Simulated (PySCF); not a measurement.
# C₃H₈BrGeN: what the fields show

Input

```
{"job": {"kind": "uv", "xc": "wB97X-D", "basis": "def2-SVPD", "nstates": 8, "ntriplets": 3}, "charge": 0, "multiplicity": 1}
N      2.374201     0.355844    -0.239727
Ge     0.743621     0.357128     0.591152
Br     1.245959     1.286664     2.648354
C     -0.614896    -1.162565     0.535268
C     -1.344481    -0.409245    -0.587257
C     -0.830112     1.036718    -0.472595
H      2.416053    -0.051366    -1.161330
H      3.187698     0.072106     0.287720
H     -0.314164    -2.175138     0.278715
H     -1.205871    -1.202763     1.448218
H     -2.428138    -0.474419    -0.493025
H     -1.064805    -0.824663    -1.555972
H     -0.669607     1.532921    -1.426045
H     -1.496136     1.658306     0.124358
```

Run with:

```sh
OMP_NUM_THREADS=1 python probes_run.py task.json out
```

Geometry: GFN2-xTB.

Computed with wB97X-D/def2-SVPD, SCF density, gas phase (PySCF 2.14.0).

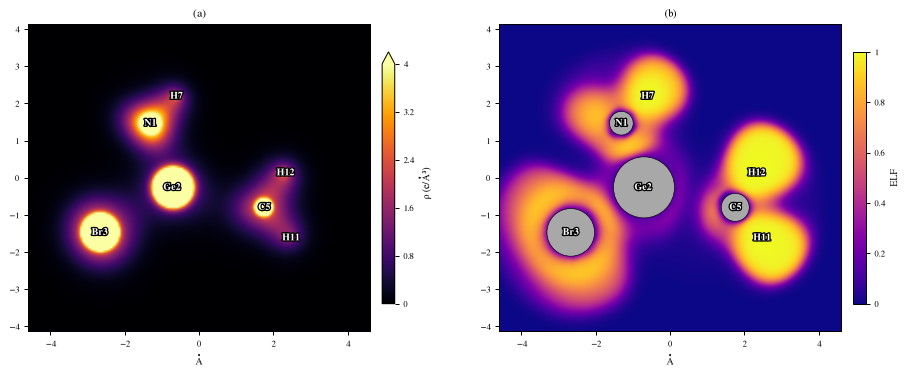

Figure 1. (a) electron density; (b) ELF on the plane of atoms N1, Ge2 and Br3. Grey discs cover the atomic cores in the ELF map.

Q: Describe what can be read from this map.

A: The plane passes through N, Ge, Br, C and H nuclei.
Ge–N (1.83 Å): ρ at the midpoint is about 0.98 e/Å³; the ELF peaks at about 0.90 in the valence shell of N, 0.6 Å from its nucleus, and is about 0.50 at the midpoint.
Ge–Br (2.31 Å): ρ is about 0.66 e/Å³ halfway; the ELF peaks at about 0.80 in the valence shell of Br, 1.0 Å from its nucleus, and is about 0.75 at the midpoint.
N–H (1.01 Å): ρ at the midpoint is about 2.8 e/Å³; the ELF climbs to about 1 towards the hydrogen, as it does in any bond to H (an ordinary covalent bond to hydrogen).
C–H (1.09 Å): ρ is about 2 e/Å³ halfway; the ELF climbs to about 1 towards the hydrogen: a covalent bond by its length.
The ELF also peaks beside Br3, away from the bonds: lone-pair regions.

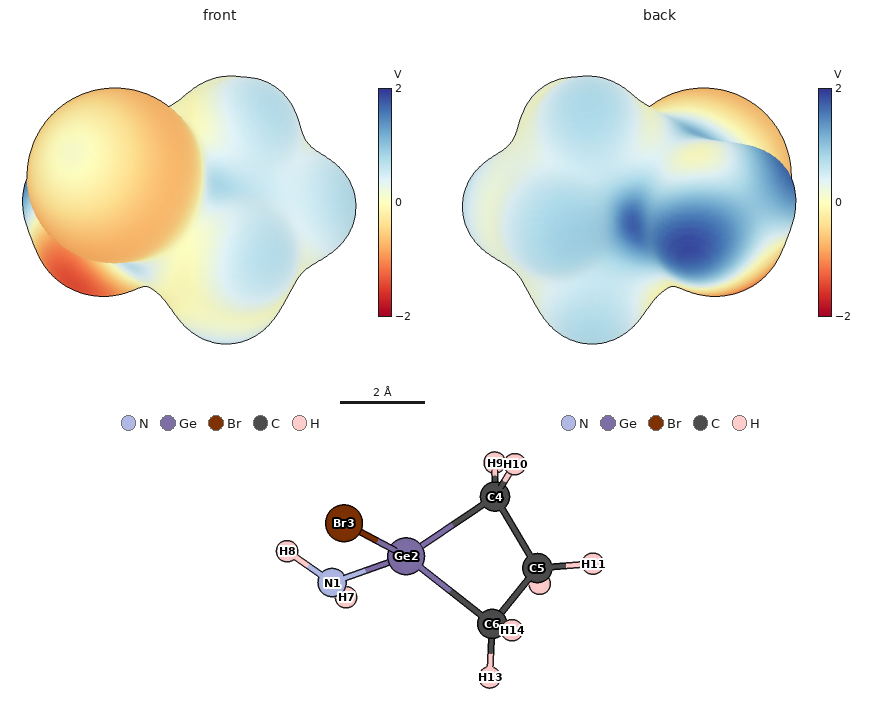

Figure 2. The electrostatic potential painted on the density surface at 0.002 e/bohr³, seen from the front and from behind; red is negative and blue positive. The bare structure is drawn below in the same view.

Q: Which sites attract a positive test charge, and which a negative one?

A: A positive charge is drawn to the negative regions and a negative charge to the positive ones. The most negative region (about −1.4 V, or −32 kcal/mol for a unit charge) lies over N1, the most positive (about +1.8 V, or +42 kcal/mol for a unit charge) over H7. N1 is a likely acceptor of a hydrogen bond.

Cost: the TDDFT wB97X-D/def2-SVPD run behind this (14 atoms in its input) needed 2.1 min on one thread of Arm Neoverse N1, with a peak memory of 0.97 GiB. The host was shared with other jobs, which can slow a run.
